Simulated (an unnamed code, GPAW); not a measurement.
## Work function of Cl/Ti(0001) at several levels

Aim: the work function of both faces of Cl/Ti(0001), and its spread over functionals and bases.

Program: GPAW 26.7.0 and the unnamed code. Level of theory: unnamed-code plane waves; slab in vacuum with a dipole correction, relaxation; PAW set soft_1, in the first sound run; inputs show where later runs differ. Results are calculated unless marked as measured.

## 1. Set-up

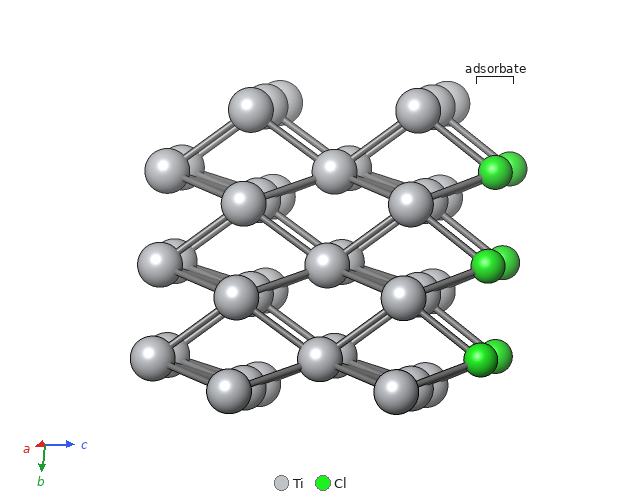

The starting structure, seen from the side, with the c axis across the page (titanium light grey, chlorine green). 2×3×1 cells are drawn. Bonds to atoms that aren't drawn are left out. Some periodic images of atoms are drawn too.

The cell holds 5 atoms: 4 Ti and 1 Cl. Its edges and angles: a = 2.950 Å, b = 2.950 Å, c = 27.187 Å, α = 90.0°, β = 90.0°, γ = 60.0°. Vacuum lies along c.

## 2. Relaxing the atoms

The atoms are relaxed first, since the surface dipole, and with it the work function, follows the positions of the outer layers. The lowest 2 atoms are held at bulk positions and keep their forces.

Input file input.yaml:

```yaml
crystal:
  lattice:
    - [2.95, 0.0, 0.0]
    - [1.475, 2.5547749412, 0.0]
    - [0.0, 0.0, 27.1872628553]
  atoms:
    - { symbol: Ti, position: [0.6666666667, 0.6666666667, 0.3310373703] }
    - { symbol: Ti, position: [0.0, 0.0, 0.417191685] }
    - { symbol: Ti, position: [0.6666666667, 0.6666666667, 0.5033459997] }
    - { symbol: Ti, position: [0.0, 0.0, 0.5895003144] }
    - { symbol: Cl, position: [0.6666666667, 0.6666666667, 0.6689626297] }
kpoints:
  mp_grid: { grid: [12, 12, 1] }
hamiltonian:
  xc: pbe
  pseudopotentials: { kind: paw, paw: { folder: soft_1 } }
scf:
  occupations: { method: fermi_dirac, width: 0.1 }
efield:
  axis: 3
  dipole_correction: true
  ramp_width: 0.05
relax:
  f_tol: 0.02
  max_steps: 60
  constraints: [{ sites: [0, 1] }]
output:
  write_potential: true
  write_density: true
  volumetric_format: npy
```

Started as:

```sh
dft run input.yaml --threads 4 --pin off --max-ram 8192MiB --backend cpu --events-out ev --progress --plain --runs-dir out
```

Numbers of over 12 decimals in the logs are rounded to 6 here.

Output:

```text
Engine: dft, x86_64-unknown-linux-gnu
Pseudopotentials: kind: paw
Pseudopotential: Ti, paw, valence charge 12, recommended cutoff 420 eV (normal), soft_1/Ti.paw
Pseudopotential: Cl, paw, valence charge 7, recommended cutoff 420 eV (normal), soft_1/Cl.paw
Functional definition: PBE
  parameter kappa = 0.804
  parameter beta = 0.066725
  exchange = pbe_x(kappa = kappa, mu = beta*pi^2/3)
  correlation = pbe_c(beta = beta)
Crystal: 5 atoms, lattice volume = 204.899 Å³
Basis set: ecut = 420 eV, 3943 PW (Γ), exchange–correlation on 40×40×384 points (8 copies of the dense FFT grid, shifted against one another)
Bands: 33, of which v1, the nominal top of the filled ones, is band 28 counted from 1 (27 counted from 0)
Symmetry: 6 space group operations
Space group: P3m1 (ITA 156), of the structure as read, at distance tolerance 5.9e-5 Å
k-points: 19 of 144 (time reversal used)
Non-local potential: Ti, projectors of the file, l = 0: 3, l = 1: 2, l = 2: 3, l = 3: 1
Non-local potential: Cl, projectors of the file, l = 0: 2, l = 1: 2, l = 2: 1
PAW form: soft (Blöchl's): semilocal exchange-correlation on the pseudo side does not see the compensation charge
PAW one-centre angular grid: Ti, 590 points (default); XC on 64 Gauss nodes
PAW one-centre angular grid: Cl, 110 points (default); XC on 64 Gauss nodes
Initial density: superposition of atomic densities (neutral atoms: chi_scale 0, normalization atom)
Initial wavefunctions: pseudopotential atomic-orbital guess
Functional: x = pbe(κ = 0.804, μ = 0.219515), c = pbe(β = 0.066725)
SCF iter   1: F=—  HF=-11081.210347 eV  |F-HF|=—  |Δ(HF+E_count)|=         —  Δρ=5.05e-2  dr2=6.59e1  ethr=3.10e-3  p=0.000 e·Å  D=6.12e-7 V/Å  ΔV_dip=-0.00 eV  dr2_dipole=7.91e-1  V_vac-E_F(+/−)=7.87/7.87 eV  ⟨swp⟩=9.5  Hψ=3153  notcnv=0
efield: sawtooth ramp at fractional position 0.9750 (placed from the atoms, in the widest stretch of the axis that holds none; the zero of the levels goes with the place), width 0.0500; the density the first Hamiltonian is built on has a dipole p = 0.000 e·Å; the dipole correction subtracts the counter field D = 6.12e-7 V/Å, which shifts the + side's vacuum level by -0.00 eV against the − side's; the planar-averaged density in the ramp window peaks in size at 1.3e-6 e/Å³
preconditioner: auto → LDOS  [metal: Δε(μ)=0.054 eV  Ē_g=3.937 eV  σ=0.100 eV  W_gap=0.13  n_scr=18 (ndim 8)  ℏωp=12.4 eV  f_vac=0.520  D(μ)=6.18/eV (n_scr^D=20)  β→1.0]
SCF iter   2: F=—  HF=-11080.207815 eV  |F-HF|=—  |Δ(HF+E_count)|=    1.00e0  Δρ=4.71e-2  dr2=7.02e1  ethr=3.10e-3  p=-0.125 e·Å  D=-1.10e-1 V/Å  ΔV_dip=3.00 eV  dr2_dipole=2.22e1  V_vac-E_F(+/−)=5.00/2.00 eV  ⟨swp⟩=5.5  Hψ=1925  notcnv=0
SCF iter   3: F=—  HF=-11078.480270 eV  |F-HF|=—  |Δ(HF+E_count)|=    1.73e0  Δρ=8.50e-3  dr2=1.40e0  ethr=3.10e-3  p=-0.020 e·Å  D=-1.76e-2 V/Å  ΔV_dip=0.48 eV  dr2_dipole=2.92e-1  V_vac-E_F(+/−)=5.79/5.31 eV  ⟨swp⟩=5.1  Hψ=1737  notcnv=0
SCF iter   4: F=—  HF=-11078.447552 eV  |F-HF|=—  |Δ(HF+E_count)|=   3.27e-2  Δρ=4.28e-3  dr2=2.87e-1  ethr=2.54e-3  p=-0.052 e·Å  D=-4.63e-2 V/Å  ΔV_dip=1.26 eV  dr2_dipole=1.25e-1  V_vac-E_F(+/−)=5.87/4.61 eV  ⟨swp⟩=2.0  Hψ=772  notcnv=0
SCF iter   5: F=—  HF=-11078.442008 eV  |F-HF|=—  |Δ(HF+E_count)|=   5.54e-3  Δρ=1.93e-3  dr2=1.03e-1  ethr=5.22e-4  p=-0.045 e·Å  D=-4.00e-2 V/Å  ΔV_dip=1.09 eV  dr2_dipole=3.55e-2  V_vac-E_F(+/−)=5.62/4.53 eV  ⟨swp⟩=2.0  Hψ=817  notcnv=0
SCF iter   6: F=—  HF=-11078.440415 eV  |F-HF|=—  |Δ(HF+E_count)|=   1.59e-3  Δρ=7.77e-4  dr2=5.95e-3  ethr=1.87e-4  p=-0.052 e·Å  D=-4.59e-2 V/Å  ΔV_dip=1.25 eV  dr2_dipole=1.23e-3  V_vac-E_F(+/−)=5.75/4.51 eV  ⟨swp⟩=2.2  Hψ=726  notcnv=0
SCF iter   7: F=—  HF=-11078.440040 eV  |F-HF|=—  |Δ(HF+E_count)|=   3.75e-4  Δρ=3.35e-4  dr2=5.10e-4  ethr=1.08e-5  p=-0.049 e·Å  D=-4.33e-2 V/Å  ΔV_dip=1.18 eV  dr2_dipole=8.90e-5  V_vac-E_F(+/−)=5.66/4.48 eV  ⟨swp⟩=2.4  Hψ=871  notcnv=0
SCF iter   8: F=—  HF=-11078.440170 eV  |F-HF|=—  |Δ(HF+E_count)|=   1.30e-4  Δρ=1.40e-4  dr2=1.53e-4  ethr=9.27e-7  p=-0.051 e·Å  D=-4.49e-2 V/Å  ΔV_dip=1.22 eV  dr2_dipole=1.57e-5  V_vac-E_F(+/−)=5.66/4.44 eV  ⟨swp⟩=2.6  Hψ=904  notcnv=0
SCF iter   9: F=—  HF=-11078.440185 eV  |F-HF|=—  |Δ(HF+E_count)|=   1.47e-5  Δρ=7.64e-5  dr2=5.10e-5  ethr=2.79e-7  p=-0.052 e·Å  D=-4.56e-2 V/Å  ΔV_dip=1.24 eV  dr2_dipole=4.63e-10  V_vac-E_F(+/−)=5.66/4.42 eV  ⟨swp⟩=2.1  Hψ=815  notcnv=0
SCF iter  10: F=-11078.440188 eV  HF=-11078.440189 eV  |F-HF|=1.54e-6  |Δ(HF+E_count)|=   4.16e-6  Δρ=2.00e-5  dr2=2.57e-6  ethr=1.82e-8  p=-0.052 e·Å  D=-4.61e-2 V/Å  ΔV_dip=1.25 eV  dr2_dipole=8.52e-7  V_vac-E_F(+/−)=5.66/4.41 eV  ⟨swp⟩=13.8  Hψ=6664  notcnv=0
SCF 1 converged in 10 iterations: F = -11078.440188 eV  dr2 = 2.57e-6
  greatest PAW one-centre occupation: 0.999 electrons in one spin orbital (limit 2), on the Ti atom at site 2 (counted from 0), in its partial waves of l = 0
relax step   1: F+E_penalty+E_count = -11078.44018758 eV  Δ(F+E_penalty+E_count) = +0.000e0 eV  max|allowed force component| = 2.690e0 eV/Å  Δτ_max = 0.0000 Å  (10 SCF iters, dr2 threshold 1.00e-5 eV, accepted)
Initial density: handed on by an earlier stage of this run
Initial wavefunctions: those handed on with the density
SCF iter   1: F=—  HF=-11079.278162 eV  |F-HF|=—  |Δ(HF+E_count)|=         —  Δρ=1.65e-2  dr2=2.34e0  ethr=3.10e-3  p=-0.052 e·Å  D=-4.61e-2 V/Å  ΔV_dip=1.25 eV  dr2_dipole=5.65e-2  V_vac-E_F(+/−)=5.63/4.38 eV  ⟨swp⟩=5.4  Hψ=1760  notcnv=0
efield: sawtooth ramp at fractional position 0.9750 (handed on by an earlier solve), width 0.0500; the density the first Hamiltonian is built on has a dipole p = -0.052 e·Å; the dipole correction subtracts the counter field D = -4.61e-2 V/Å, which shifts the + side's vacuum level by +1.25 eV against the − side's; the planar-averaged density in the ramp window peaks in size at 3.8e-6 e/Å³
preconditioner: auto → LDOS  [metal: Δε(μ)=0.018 eV  Ē_g=4.150 eV  σ=0.100 eV  W_gap=0.04  n_scr=18 (ndim 8)  ℏωp=12.4 eV  f_vac=0.535  D(μ)=7.05/eV (n_scr^D=38)  β→1.0]
SCF iter   2: F=—  HF=-11079.490893 eV  |F-HF|=—  |Δ(HF+E_count)|=   2.13e-1  Δρ=1.59e-2  dr2=2.27e0  ethr=3.10e-3  p=0.089 e·Å  D=7.89e-2 V/Å  ΔV_dip=-2.14 eV  dr2_dipole=3.28e-1  V_vac-E_F(+/−)=2.26/4.41 eV  ⟨swp⟩=3.8  Hψ=1369  notcnv=0
SCF iter   3: F=—  HF=-11079.125154 eV  |F-HF|=—  |Δ(HF+E_count)|=   3.66e-1  Δρ=5.80e-3  dr2=3.69e-1  ethr=3.10e-3  p=0.027 e·Å  D=2.36e-2 V/Å  ΔV_dip=-0.64 eV  dr2_dipole=1.16e-1  V_vac-E_F(+/−)=3.77/4.41 eV  ⟨swp⟩=2.5  Hψ=1026  notcnv=0
[...]
preconditioner: auto → LDOS  [metal: Δε(μ)=0.012 eV  Ē_g=4.409 eV  σ=0.100 eV  W_gap=0.03  n_scr=18 (ndim 8)  ℏωp=12.4 eV  f_vac=0.542  D(μ)=6.98/eV (n_scr^D=38)  β→1.0]
SCF iter   2: F=—  HF=-11079.246546 eV  |F-HF|=—  |Δ(HF+E_count)|=   1.41e-2  Δρ=7.43e-3  dr2=5.30e-1  ethr=2.93e-3  p=0.048 e·Å  D=4.23e-2 V/Å  ΔV_dip=-1.15 eV  dr2_dipole=6.92e-2  V_vac-E_F(+/−)=3.25/4.40 eV  ⟨swp⟩=2.2  Hψ=909  notcnv=0
SCF iter   3: F=—  HF=-11079.160488 eV  |F-HF|=—  |Δ(HF+E_count)|=   8.61e-2  Δρ=1.36e-3  dr2=2.28e-2  ethr=9.63e-4  p=0.008 e·Å  D=7.08e-3 V/Å  ΔV_dip=-0.19 eV  dr2_dipole=1.08e-2  V_vac-E_F(+/−)=4.21/4.40 eV  ⟨swp⟩=2.1  Hψ=1020  notcnv=0
SCF iter   4: F=—  HF=-11079.159843 eV  |F-HF|=—  |Δ(HF+E_count)|=   6.45e-4  Δρ=5.66e-4  dr2=1.74e-3  ethr=4.14e-5  p=0.006 e·Å  D=4.99e-3 V/Å  ΔV_dip=-0.14 eV  dr2_dipole=3.92e-4  V_vac-E_F(+/−)=4.26/4.40 eV  ⟨swp⟩=2.1  Hψ=832  notcnv=0
SCF iter   5: F=—  HF=-11079.159609 eV  |F-HF|=—  |Δ(HF+E_count)|=   2.34e-4  Δρ=1.63e-4  dr2=6.72e-5  ethr=3.17e-6  p=0.004 e·Å  D=3.20e-3 V/Å  ΔV_dip=-0.09 eV  dr2_dipole=5.15e-6  V_vac-E_F(+/−)=4.31/4.40 eV  ⟨swp⟩=3.0  Hψ=969  notcnv=0
SCF iter   6: F=-11079.159638 eV  HF=-11079.159637 eV  |F-HF|=3.61e-7  |Δ(HF+E_count)|=   2.86e-5  Δρ=4.86e-5  dr2=7.05e-6  ethr=1.22e-7  p=0.004 e·Å  D=3.46e-3 V/Å  ΔV_dip=-0.09 eV  dr2_dipole=4.27e-8  V_vac-E_F(+/−)=4.31/4.40 eV  ⟨swp⟩=13.9  Hψ=7191  notcnv=0
SCF 3 converged in 6 iterations: F = -11079.159638 eV  dr2 = 7.05e-6
relax step   3: F+E_penalty+E_count = -11079.15963763 eV  Δ(F+E_penalty+E_count) = -8.761e-2 eV  max|allowed force component| = 1.797e-1 eV/Å  Δτ_max = 0.1944 Å  (6 SCF iters, dr2 threshold 6.82e-5 eV, accepted)
[...]
relax step   4: F+E_penalty+E_count = -11079.16757419 eV  Δ(F+E_penalty+E_count) = -7.937e-3 eV  max|allowed force component| = 3.306e-2 eV/Å  Δτ_max = 0.0938 Å  (7 SCF iters, dr2 threshold 2.02e-6 eV, accepted)
SCF iter   1: F=—  HF=-11079.168017 eV  |F-HF|=—  |Δ(HF+E_count)|=         —  Δρ=1.10e-3  dr2=1.88e-2  ethr=3.21e-4  p=0.003 e·Å  D=2.69e-3 V/Å  ΔV_dip=-0.07 eV  dr2_dipole=6.90e-6  V_vac-E_F(+/−)=4.32/4.40 eV  ⟨swp⟩=2.1  Hψ=987  notcnv=0
efield: sawtooth ramp at fractional position 0.9750 (handed on by an earlier solve), width 0.0500; the density the first Hamiltonian is built on has a dipole p = 0.003 e·Å; the dipole correction subtracts the counter field D = 2.69e-3 V/Å, which shifts the + side's vacuum level by -0.07 eV against the − side's; the planar-averaged density in the ramp window peaks in size at 1.3e-6 e/Å³
preconditioner: auto → LDOS  [metal: Δε(μ)=0.060 eV  Ē_g=4.543 eV  σ=0.100 eV  W_gap=0.15  n_scr=18 (ndim 8)  ℏωp=12.4 eV  f_vac=0.543  D(μ)=6.73/eV (n_scr^D=20)  β→1.0]
SCF iter   2: F=—  HF=-11079.167654 eV  |F-HF|=—  |Δ(HF+E_count)|=   3.64e-4  Δρ=2.93e-4  dr2=4.62e-4  ethr=3.41e-5  p=0.004 e·Å  D=3.58e-3 V/Å  ΔV_dip=-0.10 eV  dr2_dipole=6.68e-5  V_vac-E_F(+/−)=4.31/4.40 eV  ⟨swp⟩=1.0  Hψ=779  notcnv=0
SCF iter   3: F=—  HF=-11079.167641 eV  |F-HF|=—  |Δ(HF+E_count)|=   1.29e-5  Δρ=1.38e-4  dr2=1.10e-4  ethr=8.40e-7  p=0.003 e·Å  D=2.41e-3 V/Å  ΔV_dip=-0.07 eV  dr2_dipole=2.40e-6  V_vac-E_F(+/−)=4.34/4.40 eV  ⟨swp⟩=3.0  Hψ=1375  notcnv=0
SCF iter   4: F=—  HF=-11079.167626 eV  |F-HF|=—  |Δ(HF+E_count)|=   1.47e-5  Δρ=3.90e-5  dr2=1.11e-5  ethr=2.00e-7  p=0.004 e·Å  D=3.11e-3 V/Å  ΔV_dip=-0.08 eV  dr2_dipole=1.30e-6  V_vac-E_F(+/−)=4.32/4.40 eV  ⟨swp⟩=2.4  Hψ=836  notcnv=0
SCF iter   5: F=—  HF=-11079.167755 eV  |F-HF|=—  |Δ(HF+E_count)|=   1.29e-4  Δρ=1.10e-5  dr2=7.24e-7  ethr=2.02e-8  p=0.003 e·Å  D=2.97e-3 V/Å  ΔV_dip=-0.08 eV  dr2_dipole=4.54e-8  V_vac-E_F(+/−)=4.32/4.40 eV  ⟨swp⟩=2.6  Hψ=859  notcnv=0
SCF iter   6: F=-11079.167755 eV  HF=-11079.167755 eV  |F-HF|=8.05e-9  |Δ(HF+E_count)|=   2.36e-7  Δρ=3.48e-6  dr2=7.00e-8  ethr=1.82e-10  p=0.003 e·Å  D=2.99e-3 V/Å  ΔV_dip=-0.08 eV  dr2_dipole=2.23e-8  V_vac-E_F(+/−)=4.32/4.40 eV  ⟨swp⟩=11.8  Hψ=5201  notcnv=0
SCF 5 converged in 6 iterations: F = -11079.167755 eV  dr2 = 7.00e-8
relax step   5: F+E_penalty+E_count = -11079.16775501 eV  Δ(F+E_penalty+E_count) = -1.808e-4 eV  max|allowed force component| = 2.152e-3 eV/Å  Δτ_max = 0.0115 Å  (6 SCF iters, accepted)
NSCF: frozen V_eff on 19 k-points
the band table was solved once a step of the walk had ended and its energy, with any forces and stress, was formed, with the checks that follow a solve (3500 applications of the Hamiltonian). They found nothing against the state; the energy, forces and stress were not computed again (output.eigenvalues in the input reference)
WARN: The input density's exchange-correlation potential varies sharply where the density is thin. Do not read a vacuum level from v_tot or v_xc, or from such a field of the output density. On a cell that repeats whose density bears no net charge and no dipole along the vacuum's axis use v_es (v_loc + v_h of the components); under efield.dipole_correction with no amplitude use v_es + v_field, which holds any external [...]
SCF converged after 6 iterations
Free energy (F): -11079.167755 eV
Harris-Foulkes:  -11079.167755 eV  (|F-HF|=8.05e-9)
Internal energy: -11078.947811 eV  (E = F + TS)
E sigma→0 (E₀):  -11079.057783 eV
Entropy (-TS):   -0.219944 eV (-43.989 meV/atom)
Fermi energy:    2.746592 eV
Dipole field:    D = 0.002793 V/Å  (p = 0.003163 e·Å, saw-weighted, corrected)
Work function:   Φ+ = 4.3254 eV   Φ− = 4.4014 eV
Levels:          The Fermi level and band energies are counted from a zero that moves with the ramp; work functions are not
--- Per-component energies (eV) ---
  E_band       = -1184.380981
  E_kinetic    = 1278.753002
  E_local      = -65895.380536  (includes V_loc(G=0)·N_el)
  E_nonlocal   = 273.853905
  E_hartree    = 32277.270916
  E_xc         = -572.110595
  E_vxc        = -698.378559  (∫ρ·V_xc dr)
  E_paw        = -4827.618864  (= ΣΔE_a)
  E_vpaw       = -697.844744  (= ΣTr[D̂ρ^β])
  E_aug_tail   = -0.000204  (compensation charges beyond the density's cutoff)
  E_efield     = 0.000004  (sawtooth field / dipole correction)
  E_vefield    = 0.064204  (∫n·V_field dr)
  E_ewald      = 26386.284561
  E_smearing   = -0.219944  (= −TS)
  E_closure    = 0.000000  (closes the sum)
  Σ components = -11079.167755   (vs F -11079.167755, Δ=0.00e0)
--- Forces (eV/Å), atoms counted from 1 ---
  atom   1  Ti     0.00000000     0.00000000     0.54641029
  atom   2  Ti     0.00000000    -0.00000000    -0.54747956
  atom   3  Ti     0.00000000     0.00000000     0.00090190
  atom   4  Ti     0.00000000    -0.00000000    -0.00195448
  atom   5  Cl     0.00000000    -0.00000000     0.00215176
  max |Σ_I F_I| component: 2.99e-5 eV/Å
--- Band table (eV; the first three rows and the last of 19) ---
  k-point 0: bands = [... 24 lower, 2.6320, 3.0103, 3.1369, 3.4439, 3.4439, 3.4600, 3.5077, 3.5077, ... 1 higher]
  k-point 1: bands = [... 24 lower, 2.5825, 2.9082, 2.9922, 3.2472, 3.3153, 3.4588, 3.5225, 3.6166, ... 1 higher]
  k-point 2: bands = [... 24 lower, 2.3100, 2.5378, 2.8083, 2.9393, 3.0518, 3.3456, 3.5902, 3.7058, ... 1 higher]
  k-point 18: bands = [... 24 lower, 1.5439, 2.0554, 2.1491, 2.6879, 2.7148, 2.8511, 3.0290, 3.5399, ... 1 higher]
--- Relaxed structure (5 steps of the walk, 5 accepted, 0 SCFs on fresh bases) ---
  F+E_penalty+E_count = -11079.16775501 eV   max|allowed force component| = 2.152e-3 eV/Å
  atoms:
    - { symbol: Ti, position: [0.666667, 0.666667, 0.331037] }
    - { symbol: Ti, position: [-2.22044604937956e-17, -2.22044604937956e-17, 0.417192] }
    - { symbol: Ti, position: [0.666667, 0.666667, 0.504236] }
    - { symbol: Ti, position: [-2.2204460493795607e-17, -2.220446049379559e-17, 0.588501] }
    - { symbol: Cl, position: [0.666667, 0.666667, 0.651876] }
```

Elapsed: 12 s, on 4 threads of Intel Xeon 6975P-C (Granite Rapids), shared host; peak memory 0.63 GiB.

This run has no spin polarisation although its electron count is odd.

The steps of the relaxation:

```
step  energy less that of the first step (eV)  largest force component (eV/Å)
   1                                   0.0000                          2.6896
   2                                  -0.6318                          1.0450
   3                                  -0.7194                          0.1797
   4                                  -0.7274                          0.0331
   5                                  -0.7276                          0.0022
```

The run keeps the 6 symmetry operations that it works with, so distortions that break them were not tested.

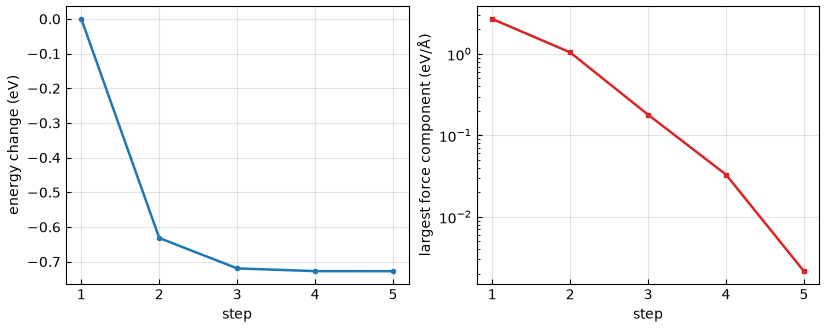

Energy and largest force along the relaxation.

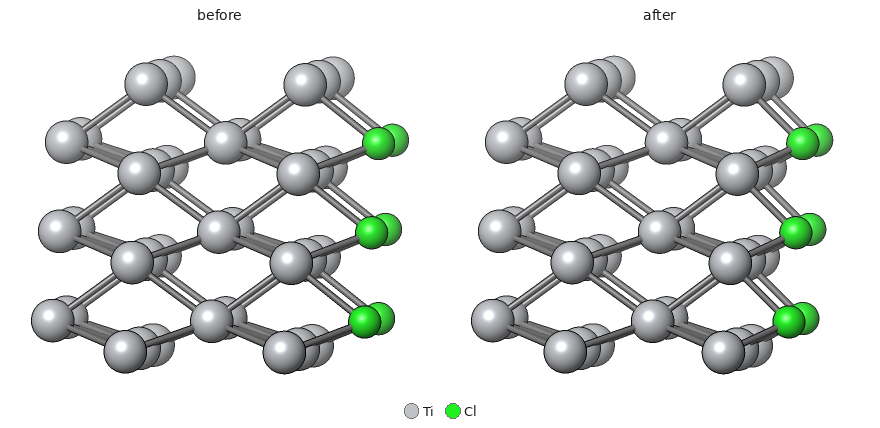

The structure before and after the relaxation, drawn at the same scale. Bonds to atoms that aren't drawn are left out.

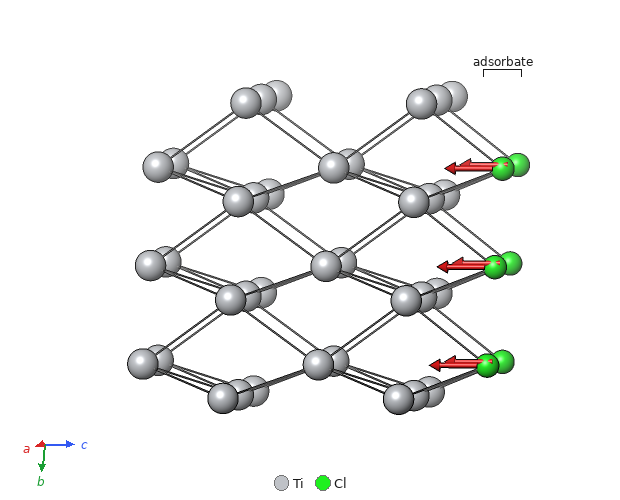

Displacements in the relaxation, exaggerated; the longest in the cell stands for 0.46 Å. Bonds to atoms that aren't drawn are left out. 2×3×1 cells are drawn. Some periodic images of atoms are drawn too.

The atoms that moved most (Å):

```
atom     dx     dy      dz  length
 Cl5  0.000  0.000  -0.465   0.465
 Ti4  0.000  0.000  -0.027   0.027
 Ti3  0.000  0.000   0.024   0.024
```

Final coordinates:

```xyz
5
Lattice="2.9500 0.0000 0.0000 1.4750 2.5548 0.0000 0.0000 0.0000 27.1873" Properties=species:S:1:pos:R:3
Ti    2.9500    1.7032    9.0000
Ti    0.0000    0.0000   11.3423
Ti    2.9500    1.7032   13.7088
Ti    0.0000    0.0000   15.9997
Cl    2.9500    1.7032   17.7227
```

This step gave:

```
free energy             : -11079.1678 eV
smearing term TS        : 0.2199 eV
symmetry operations     : 6
upper work function     : 4.325 eV
lower work function     : 4.401 eV
dipole along the normal : 0.003163 e·Å
dipole field            : 0.002793 V/Å
vacuum level above      : 7.072 eV
vacuum level below      : 7.148 eV
```

(Continued in part 2 of 3.)

[Logs are printed without paths, hosts, clocks, repeated set-up lines and the standing remarks that a program may print on its own settings, such as how far it seeks lower states.]

[Hosts, paths, dates, database ids (printed as entryN), source tags and the programs' standing remarks are cut or masked in the printed files.]
